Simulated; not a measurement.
# Molecular dynamics of Si (part 1 of 2)

- system: Si (defect cell, 17 atoms in the cell)
- method: DFT LDA, scalar-relativistic, plane waves, PAW, PAW set soft_1, no spin polarisation

It belongs to a series of runs on one base structure; here: dynamics from the start.

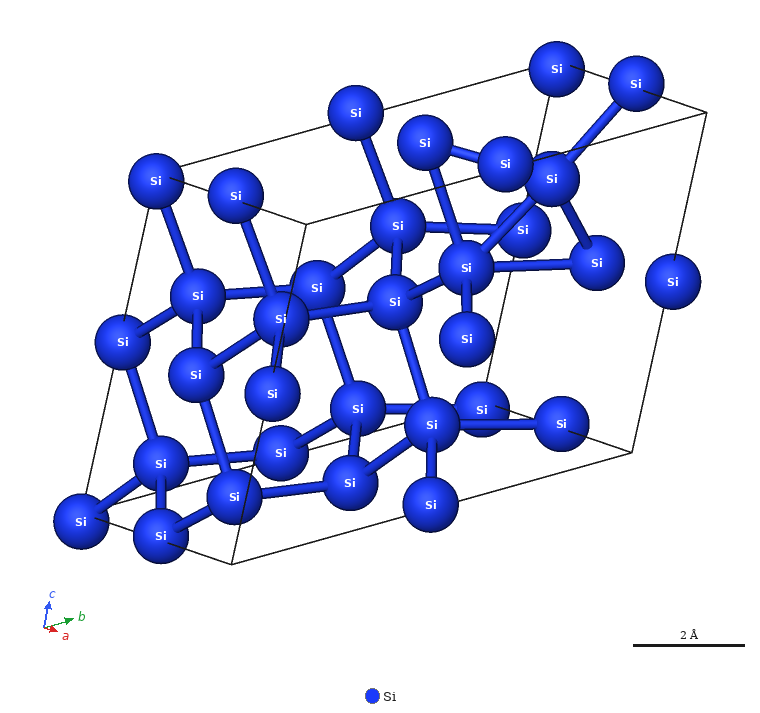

Fig. 1: The structure as given in the input (ball-and-stick view of the cell of the calculation, seen slightly off an axis).

## The input
```yaml
crystal:
  lattice:
    - [0.0, 5.43, 5.43]
    - [5.43, 0.0, 5.43]
    - [5.43, 5.43, 0.0]
  atoms:
    - { symbol: Si, position: [0.04038421, -0.01306353, -0.01338554] }
    - { symbol: Si, position: [0.13354822, 0.12533054, 0.125022] }
    - { symbol: Si, position: [-0.00677113, 0.01230988, 0.49755241] }
    - { symbol: Si, position: [0.13360059, 0.12531533, 0.61668772] }
    - { symbol: Si, position: [-0.00666658, 0.49784669, 0.01191792] }
    - { symbol: Si, position: [0.133525, 0.61703369, 0.12502533] }
    - { symbol: Si, position: [-0.00622602, 0.49776667, 0.49746762] }
    - { symbol: Si, position: [0.07063134, 0.6436307, 0.64327872] }
    - { symbol: Si, position: [0.50530122, 0.00785196, 0.00729343] }
    - { symbol: Si, position: [0.66559862, 0.11212486, 0.11169435] }
    - { symbol: Si, position: [0.5052144, 0.00774036, 0.48051615] }
    - { symbol: Si, position: [0.62105093, 0.15171757, 0.61449174] }
    - { symbol: Si, position: [0.50507457, 0.48082542, 0.00737728] }
    - { symbol: Si, position: [0.62124187, 0.61483552, 0.1514117] }
    - { symbol: Si, position: [0.44783283, 0.51789614, 0.51745719] }
    - { symbol: Si, position: [0.62187418, 0.61376997, 0.61319544] }
    - { symbol: Si, position: [0.58307223, 0.80547562, 0.80558084] }
basis:
  ecutwfc: 420.0
kpoints:
  mp_grid: { grid: [2, 2, 2] }
hamiltonian:
  xc: lda
  pseudopotentials: { kind: paw, paw: { folder: soft_1 } }
scf:
  occupations: { method: fermi_dirac, width: 0.02 }
  lower_state_search: "off"
md:
  timestep: 2
  n_steps: 300
  ensemble: nvt_langevin
  temperature: 600.0
  initial_velocities: maxwell_boltzmann
  seed: 654275
  friction: 0.01
```

Hardware: 1 thread of Intel Xeon (Emerald Rapids), 32 GiB of memory available, shared host.

Run as:
```bash
dft run input.yaml --threads 1 --pin off --max-ram 3072MiB --backend cpu --events-out ev --progress --plain --runs-dir out
```

## What the program printed
```
Warning: md: disabling space-group detection — thermal motion breaks the input geometry's symmetry, so no spatial operation reduces the k-mesh or symmetrises the density; time reversal is kept, so that k and −k are solved as one point where they differ and the mesh holds both, and exact exchange and, on two spinor components, a DFT+U term hold to it where the run has them: on two components no moment then forms, and a state that bears one, which a typed moment (crystal.atoms[].spin; refused beside efield: under a hybrid functional) reaches, can lie lower, under hf by electronvolts; crystal.symmetry.detect: false (a key that needs symmetry detection or time reversal refuses this as the deck is read) with time_reversal: false beside it drops time reversal too
Warning: [file] the record states the generating functional pbe (its physics header spells it `PBE`), which answers neither for hamiltonian.xc's functional nor for the lda family's — results may be inconsistent (PPs are generated against a specific XC)
Engine: dft, x86_64-unknown-linux-gnu
Pseudopotentials: kind: paw
Pseudopotential: Si, paw, valence charge 4, recommended cutoff 420 eV (normal), [file]
Functional definition: SPW92
  exchange = slater_x
  correlation = pw_c
Crystal: 17 atoms, lattice volume = 320.206 Å³
Basis set: ecut = 420 eV, 6231 PW (Γ)
Bands: 51, of which v1, the nominal top of the filled ones, is band 34 counted from 1 (33 counted from 0)
Symmetry: 1 space group operations
k-points: 8
Non-local potential: Si, projectors of the file, l = 0: 2, l = 1: 2, l = 2: 1
PAW form: soft (Blöchl's): semilocal exchange-correlation on the pseudo side does not see the compensation charge
PAW frozen core: Si, regenerated for the run's functional, and the local potential with it (the file was generated under x = pbe(κ = 0.804, μ = 0.2195149727645171), c = pbe(β = 0.06672455060314922))
PAW one-centre angular grid: Si, 110 points (default); XC on 64 Gauss nodes
Initial density: superposition of atomic densities (chi_scale 0.1, normalization cell)
Initial wavefunctions: pseudopotential atomic-orbital guess
Functional: x = slater, c = lda
SCF iter   1: F=—  HF=-10345.177221 eV  |F-HF|=—  |Δ(HF+E_count)|=         —  Δρ=4.52e-2  dr2=7.12e0  ethr=3.10e-3  ⟨swp⟩=8.6  Hψ=2337  notcnv=0  defer=31
preconditioner: auto → Resta (q_TF=auto, 2.107 Å⁻¹)  ε∞=5.5  [insulator: Δε(μ)=0.178 eV  Ē_g=8.074 eV  σ=0.020 eV  W_gap=0.98  n_scr=58 (ndim 8)  ℏωp=17.1 eV  f_vac=0.000  D(μ)=0.36/eV (n_scr^D=0)  ε∞_Penn≈5.5]
SCF iter   2: F=—  HF=-10343.646502 eV  |F-HF|=—  |Δ(HF+E_count)|=    1.53e0  Δρ=2.52e-2  dr2=2.10e0  ethr=3.10e-3  ⟨swp⟩=3.6  Hψ=813  notcnv=0  defer=76
SCF iter   3: F=—  HF=-10343.004740 eV  |F-HF|=—  |Δ(HF+E_count)|=   6.42e-1  Δρ=4.24e-3  dr2=2.08e-1  ethr=3.08e-3  ⟨swp⟩=2.8  Hψ=614  notcnv=0  defer=76
SCF iter   4: F=—  HF=-10342.973339 eV  |F-HF|=—  |Δ(HF+E_count)|=   3.14e-2  Δρ=1.43e-3  dr2=7.75e-3  ethr=3.06e-4  ⟨swp⟩=3.0  Hψ=549  notcnv=0  defer=78
SCF iter   5: F=—  HF=-10342.974826 eV  |F-HF|=—  |Δ(HF+E_count)|=   1.49e-3  Δρ=3.34e-4  dr2=9.64e-4  ethr=1.14e-5  ⟨swp⟩=2.1  Hψ=581  notcnv=0  defer=78
SCF iter   6: F=—  HF=-10342.974779 eV  |F-HF|=—  |Δ(HF+E_count)|=   4.73e-5  Δρ=7.28e-5  dr2=4.18e-5  ethr=1.42e-6  ⟨swp⟩=2.2  Hψ=489  notcnv=0  defer=78
SCF iter   7: F=—  HF=-10342.974779 eV  |F-HF|=—  |Δ(HF+E_count)|=   5.11e-8  Δρ=1.57e-5  dr2=8.06e-7  ethr=6.15e-8  ⟨swp⟩=2.2  Hψ=555  notcnv=0  defer=78
SCF iter   8: F=—  HF=-10342.974748 eV  |F-HF|=—  |Δ(HF+E_count)|=   3.12e-5  Δρ=3.37e-6  dr2=6.34e-8  ethr=1.19e-9  ⟨swp⟩=2.0  Hψ=631  notcnv=0  defer=78
SCF iter   9: F=-10342.974748 eV  HF=-10342.974748 eV  |F-HF|=1.22e-9  |Δ(HF+E_count)|=   3.61e-9  Δρ=6.99e-7  dr2=3.51e-9  ethr=2.50e-11  ⟨swp⟩=5.0  Hψ=1301  notcnv=0
SCF 1 converged in 9 iterations: F = -10342.974748 eV  dr2 = 3.51e-9
  greatest PAW one-centre occupation: 0.693 electrons in one spin orbital (limit 2), on the Si atom at site 16 (counted from 0), in its partial waves of l = 0
md step     0: t =     0.00 fs  T =   564.7 K  F+E_penalty+E_count = -10342.97474796 eV  E_kin = 1.240896 eV  (9 SCF iters)
Initial density: handed on by an earlier stage of this run
Initial wavefunctions: those handed on with the density
iter 1 solved again at ethr=8.89e-6 eV; its pass at ethr=3.10e-3 eV (dr2=6.04e-3 eV) is discarded
SCF iter   1: F=—  HF=-10342.955348 eV  |F-HF|=—  |Δ(HF+E_count)|=         —  Δρ=1.26e-3  dr2=7.70e-3  ethr=8.89e-6  ⟨swp⟩=7.0  Hψ=2498  notcnv=0  defer=1
preconditioner: auto → Resta (q_TF=auto, 2.107 Å⁻¹)  ε∞=5.7  [insulator: Δε(μ)=0.175 eV  Ē_g=7.899 eV  σ=0.020 eV  W_gap=0.50  n_scr=58 (ndim 8)  ℏωp=17.1 eV  f_vac=0.000  D(μ)=7.71/eV (n_scr^D=58)  ε∞_Penn≈5.7]
SCF iter   2: F=—  HF=-10342.953665 eV  |F-HF|=—  |Δ(HF+E_count)|=   1.68e-3  Δρ=6.17e-4  dr2=1.18e-3  ethr=8.89e-6  ⟨swp⟩=2.5  Hψ=593  notcnv=0  defer=1
SCF iter   3: F=—  HF=-10342.953367 eV  |F-HF|=—  |Δ(HF+E_count)|=   2.98e-4  Δρ=1.39e-4  dr2=6.72e-5  ethr=1.74e-6  ⟨swp⟩=2.1  Hψ=635  notcnv=0  defer=1
SCF iter   4: F=—  HF=-10342.953356 eV  |F-HF|=—  |Δ(HF+E_count)|=   1.06e-5  Δρ=3.58e-5  dr2=9.67e-6  ethr=9.89e-8  ⟨swp⟩=2.9  Hψ=666  notcnv=0  defer=1
SCF iter   5: F=—  HF=-10342.953319 eV  |F-HF|=—  |Δ(HF+E_count)|=   3.78e-5  Δρ=8.94e-6  dr2=4.00e-7  ethr=1.42e-8  ⟨swp⟩=2.1  Hψ=470  notcnv=0  defer=1
SCF iter   6: F=—  HF=-10342.953319 eV  |F-HF|=—  |Δ(HF+E_count)|=   1.10e-8  Δρ=2.18e-6  dr2=2.13e-8  ethr=5.88e-10  ⟨swp⟩=2.2  Hψ=602  notcnv=0  defer=1
SCF iter   7: F=-10342.953319 eV  HF=-10342.953319 eV  |F-HF|=7.46e-10  |Δ(HF+E_count)|=   1.42e-9  Δρ=4.35e-7  dr2=1.39e-9  ethr=2.50e-11  ⟨swp⟩=4.9  Hψ=1264  notcnv=0
SCF 2 converged in 7 iterations: F = -10342.953319 eV  dr2 = 1.39e-9
  greatest PAW one-centre occupation: 0.694 electrons in one spin orbital (limit 2), on the Si atom at site 16 (counted from 0), in its partial waves of l = 0
md step     1: t =     2.00 fs  T =   537.0 K  F+E_penalty+E_count = -10342.95331858 eV  E_kin = 1.180102 eV  (7 SCF iters)
[... from here on the SCF iterations and repeated set-up lines of each step are left out, up to the last step ...]
SCF 3 converged in 7 iterations: F = -10342.894579 eV  dr2 = 1.27e-9
md step     2: t =     4.00 fs  T =   522.4 K  F+E_penalty+E_count = -10342.89457894 eV  E_kin = 1.147889 eV  (7 SCF iters)
md step     3: t =     6.00 fs  T =   471.5 K  F+E_penalty+E_count = -10342.80355098 eV  E_kin = 1.036155 eV  (7 SCF iters)
md step     4: t =     8.00 fs  T =   435.8 K  F+E_penalty+E_count = -10342.68243330 eV  E_kin = 0.957609 eV  (7 SCF iters)
md step     5: t =    10.00 fs  T =   328.0 K  F+E_penalty+E_count = -10342.54855892 eV  E_kin = 0.720686 eV  (5 SCF iters)
md step     6: t =    12.00 fs  T =   290.9 K  F+E_penalty+E_count = -10342.42172138 eV  E_kin = 0.639136 eV  (5 SCF iters)
md step     7: t =    14.00 fs  T =   260.1 K  F+E_penalty+E_count = -10342.30645148 eV  E_kin = 0.571458 eV  (5 SCF iters)
md step     8: t =    16.00 fs  T =   201.0 K  F+E_penalty+E_count = -10342.20850406 eV  E_kin = 0.441750 eV  (5 SCF iters)
md step     9: t =    18.00 fs  T =   216.5 K  F+E_penalty+E_count = -10342.12824366 eV  E_kin = 0.475681 eV  (5 SCF iters)
md step    10: t =    20.00 fs  T =   210.4 K  F+E_penalty+E_count = -10342.07009544 eV  E_kin = 0.462395 eV  (6 SCF iters)
md step    11: t =    22.00 fs  T =   199.4 K  F+E_penalty+E_count = -10342.04755957 eV  E_kin = 0.438221 eV  (5 SCF iters)
md step    12: t =    24.00 fs  T =   204.2 K  F+E_penalty+E_count = -10342.05948838 eV  E_kin = 0.448760 eV  (5 SCF iters)
md step    13: t =    26.00 fs  T =   215.2 K  F+E_penalty+E_count = -10342.09329288 eV  E_kin = 0.472817 eV  (5 SCF iters)
md step    14: t =    28.00 fs  T =   223.3 K  F+E_penalty+E_count = -10342.14170033 eV  E_kin = 0.490673 eV  (5 SCF iters)
md step    15: t =    30.00 fs  T =   254.4 K  F+E_penalty+E_count = -10342.19629676 eV  E_kin = 0.558933 eV  (5 SCF iters)
md step    16: t =    32.00 fs  T =   297.9 K  F+E_penalty+E_count = -10342.26033445 eV  E_kin = 0.654510 eV  (5 SCF iters)
md step    17: t =    34.00 fs  T =   351.6 K  F+E_penalty+E_count = -10342.33171680 eV  E_kin = 0.772503 eV  (5 SCF iters)
md step    18: t =    36.00 fs  T =   338.2 K  F+E_penalty+E_count = -10342.39397219 eV  E_kin = 0.743240 eV  (5 SCF iters)
md step    19: t =    38.00 fs  T =   366.3 K  F+E_penalty+E_count = -10342.44205056 eV  E_kin = 0.805014 eV  (5 SCF iters)
md step    20: t =    40.00 fs  T =   458.8 K  F+E_penalty+E_count = -10342.47047831 eV  E_kin = 1.008267 eV  (7 SCF iters)
md step    21: t =    42.00 fs  T =   456.7 K  F+E_penalty+E_count = -10342.46726077 eV  E_kin = 1.003523 eV  (5 SCF iters)
md step    22: t =    44.00 fs  T =   490.4 K  F+E_penalty+E_count = -10342.43406457 eV  E_kin = 1.077642 eV  (5 SCF iters)
md step    23: t =    46.00 fs  T =   499.6 K  F+E_penalty+E_count = -10342.37845179 eV  E_kin = 1.097865 eV  (5 SCF iters)
md step    24: t =    48.00 fs  T =   489.4 K  F+E_penalty+E_count = -10342.30865046 eV  E_kin = 1.075421 eV  (5 SCF iters)
md step    25: t =    50.00 fs  T =   487.6 K  F+E_penalty+E_count = -10342.23082341 eV  E_kin = 1.071526 eV  (5 SCF iters)
md step    26: t =    52.00 fs  T =   497.0 K  F+E_penalty+E_count = -10342.15268620 eV  E_kin = 1.092008 eV  (5 SCF iters)
md step    27: t =    54.00 fs  T =   467.2 K  F+E_penalty+E_count = -10342.07961772 eV  E_kin = 1.026571 eV  (5 SCF iters)
md step    28: t =    56.00 fs  T =   491.6 K  F+E_penalty+E_count = -10342.01772380 eV  E_kin = 1.080326 eV  (5 SCF iters)
md step    29: t =    58.00 fs  T =   503.5 K  F+E_penalty+E_count = -10341.97175115 eV  E_kin = 1.106432 eV  (5 SCF iters)
md step    30: t =    60.00 fs  T =   476.8 K  F+E_penalty+E_count = -10341.94089149 eV  E_kin = 1.047824 eV  (6 SCF iters)
md step    31: t =    62.00 fs  T =   491.3 K  F+E_penalty+E_count = -10341.92347034 eV  E_kin = 1.079511 eV  (5 SCF iters)
md step    32: t =    64.00 fs  T =   452.0 K  F+E_penalty+E_count = -10341.91033890 eV  E_kin = 0.993129 eV  (5 SCF iters)
md step    33: t =    66.00 fs  T =   507.1 K  F+E_penalty+E_count = -10341.89901824 eV  E_kin = 1.114296 eV  (5 SCF iters)
md step    34: t =    68.00 fs  T =   524.1 K  F+E_penalty+E_count = -10341.88705802 eV  E_kin = 1.151693 eV  (5 SCF iters)
md step    35: t =    70.00 fs  T =   533.2 K  F+E_penalty+E_count = -10341.87116133 eV  E_kin = 1.171633 eV  (5 SCF iters)
md step    36: t =    72.00 fs  T =   582.2 K  F+E_penalty+E_count = -10341.84617591 eV  E_kin = 1.279416 eV  (5 SCF iters)
md step    37: t =    74.00 fs  T =   526.8 K  F+E_penalty+E_count = -10341.81238023 eV  E_kin = 1.157503 eV  (5 SCF iters)
md step    38: t =    76.00 fs  T =   541.5 K  F+E_penalty+E_count = -10341.77588076 eV  E_kin = 1.189831 eV  (5 SCF iters)
md step    39: t =    78.00 fs  T =   565.8 K  F+E_penalty+E_count = -10341.72672109 eV  E_kin = 1.243203 eV  (5 SCF iters)
md step    40: t =    80.00 fs  T =   491.5 K  F+E_penalty+E_count = -10341.66785232 eV  E_kin = 1.079971 eV  (6 SCF iters)
md step    41: t =    82.00 fs  T =   474.0 K  F+E_penalty+E_count = -10341.61211661 eV  E_kin = 1.041587 eV  (5 SCF iters)
md step    42: t =    84.00 fs  T =   459.5 K  F+E_penalty+E_count = -10341.56174138 eV  E_kin = 1.009659 eV  (5 SCF iters)
md step    43: t =    86.00 fs  T =   450.1 K  F+E_penalty+E_count = -10341.51759331 eV  E_kin = 0.989078 eV  (5 SCF iters)
md step    44: t =    88.00 fs  T =   480.2 K  F+E_penalty+E_count = -10341.48208352 eV  E_kin = 1.055235 eV  (5 SCF iters)
md step    45: t =    90.00 fs  T =   537.0 K  F+E_penalty+E_count = -10341.45631155 eV  E_kin = 1.180090 eV  (5 SCF iters)
md step    46: t =    92.00 fs  T =   545.2 K  F+E_penalty+E_count = -10341.43493339 eV  E_kin = 1.198112 eV  (5 SCF iters)
md step    47: t =    94.00 fs  T =   583.0 K  F+E_penalty+E_count = -10341.41857060 eV  E_kin = 1.281027 eV  (5 SCF iters)
md step    48: t =    96.00 fs  T =   613.6 K  F+E_penalty+E_count = -10341.41756175 eV  E_kin = 1.348262 eV  (5 SCF iters)
md step    49: t =    98.00 fs  T =   608.1 K  F+E_penalty+E_count = -10341.42945715 eV  E_kin = 1.336324 eV  (5 SCF iters)
md step    50: t =   100.00 fs  T =   604.0 K  F+E_penalty+E_count = -10341.44106424 eV  E_kin = 1.327259 eV  (7 SCF iters)
md step    51: t =   102.00 fs  T =   587.5 K  F+E_penalty+E_count = -10341.45357904 eV  E_kin = 1.290991 eV  (5 SCF iters)
md step    52: t =   104.00 fs  T =   581.2 K  F+E_penalty+E_count = -10341.46242548 eV  E_kin = 1.277107 eV  (5 SCF iters)
md step    53: t =   106.00 fs  T =   595.6 K  F+E_penalty+E_count = -10341.47105308 eV  E_kin = 1.308840 eV  (5 SCF iters)
md step    54: t =   108.00 fs  T =   590.8 K  F+E_penalty+E_count = -10341.49421229 eV  E_kin = 1.298279 eV  (5 SCF iters)
md step    55: t =   110.00 fs  T =   589.6 K  F+E_penalty+E_count = -10341.52037106 eV  E_kin = 1.295494 eV  (5 SCF iters)
md step    56: t =   112.00 fs  T =   604.7 K  F+E_penalty+E_count = -10341.54159351 eV  E_kin = 1.328788 eV  (5 SCF iters)
md step    57: t =   114.00 fs  T =   622.7 K  F+E_penalty+E_count = -10341.56412334 eV  E_kin = 1.368263 eV  (5 SCF iters)
md step    58: t =   116.00 fs  T =   604.2 K  F+E_penalty+E_count = -10341.58237595 eV  E_kin = 1.327637 eV  (5 SCF iters)
md step    59: t =   118.00 fs  T =   601.1 K  F+E_penalty+E_count = -10341.60887652 eV  E_kin = 1.320887 eV  (5 SCF iters)
md step    60: t =   120.00 fs  T =   602.0 K  F+E_penalty+E_count = -10341.64434438 eV  E_kin = 1.322848 eV  (6 SCF iters)
md step    61: t =   122.00 fs  T =   604.2 K  F+E_penalty+E_count = -10341.67097900 eV  E_kin = 1.327651 eV  (5 SCF iters)
md step    62: t =   124.00 fs  T =   665.3 K  F+E_penalty+E_count = -10341.69223765 eV  E_kin = 1.462038 eV  (5 SCF iters)
md step    63: t =   126.00 fs  T =   714.1 K  F+E_penalty+E_count = -10341.71537399 eV  E_kin = 1.569106 eV  (5 SCF iters)
md step    64: t =   128.00 fs  T =   668.0 K  F+E_penalty+E_count = -10341.73419101 eV  E_kin = 1.467819 eV  (5 SCF iters)
md step    65: t =   130.00 fs  T =   652.1 K  F+E_penalty+E_count = -10341.73876118 eV  E_kin = 1.432985 eV  (5 SCF iters)
md step    66: t =   132.00 fs  T =   683.1 K  F+E_penalty+E_count = -10341.73973774 eV  E_kin = 1.500951 eV  (5 SCF iters)
md step    67: t =   134.00 fs  T =   692.4 K  F+E_penalty+E_count = -10341.74712183 eV  E_kin = 1.521500 eV  (5 SCF iters)
md step    68: t =   136.00 fs  T =   706.6 K  F+E_penalty+E_count = -10341.76006831 eV  E_kin = 1.552757 eV  (5 SCF iters)
md step    69: t =   138.00 fs  T =   712.9 K  F+E_penalty+E_count = -10341.77674405 eV  E_kin = 1.566445 eV  (5 SCF iters)
md step    70: t =   140.00 fs  T =   690.3 K  F+E_penalty+E_count = -10341.78666260 eV  E_kin = 1.516862 eV  (6 SCF iters)
md step    71: t =   142.00 fs  T =   689.1 K  F+E_penalty+E_count = -10341.79174762 eV  E_kin = 1.514203 eV  (5 SCF iters)
md step    72: t =   144.00 fs  T =   768.9 K  F+E_penalty+E_count = -10341.78788954 eV  E_kin = 1.689523 eV  (5 SCF iters)
md step    73: t =   146.00 fs  T =   802.9 K  F+E_penalty+E_count = -10341.76864095 eV  E_kin = 1.764328 eV  (5 SCF iters)
md step    74: t =   148.00 fs  T =   808.9 K  F+E_penalty+E_count = -10341.73038133 eV  E_kin = 1.777540 eV  (5 SCF iters)
md step    75: t =   150.00 fs  T =   768.5 K  F+E_penalty+E_count = -10341.67054472 eV  E_kin = 1.688771 eV  (5 SCF iters)
md step    76: t =   152.00 fs  T =   674.4 K  F+E_penalty+E_count = -10341.59334852 eV  E_kin = 1.482008 eV  (5 SCF iters)
md step    77: t =   154.00 fs  T =   628.7 K  F+E_penalty+E_count = -10341.50571933 eV  E_kin = 1.381610 eV  (5 SCF iters)
md step    78: t =   156.00 fs  T =   594.1 K  F+E_penalty+E_count = -10341.42132384 eV  E_kin = 1.305546 eV  (5 SCF iters)
md step    79: t =   158.00 fs  T =   539.3 K  F+E_penalty+E_count = -10341.35201233 eV  E_kin = 1.185038 eV  (5 SCF iters)
md step    80: t =   160.00 fs  T =   543.6 K  F+E_penalty+E_count = -10341.31099857 eV  E_kin = 1.194426 eV  (6 SCF iters)
md step    81: t =   162.00 fs  T =   540.8 K  F+E_penalty+E_count = -10341.31251393 eV  E_kin = 1.188266 eV  (5 SCF iters)
md step    82: t =   164.00 fs  T =   586.4 K  F+E_penalty+E_count = -10341.35842072 eV  E_kin = 1.288639 eV  (5 SCF iters)
md step    83: t =   166.00 fs  T =   598.7 K  F+E_penalty+E_count = -10341.44596420 eV  E_kin = 1.315639 eV  (5 SCF iters)
```

Time and hardware: the LDA dynamics run behind this (17 atoms in its input) took 10 min (wall time) on one thread of Intel Xeon Platinum 8559C (Emerald Rapids). The machine was shared, so the time is rough. The program was a development build.
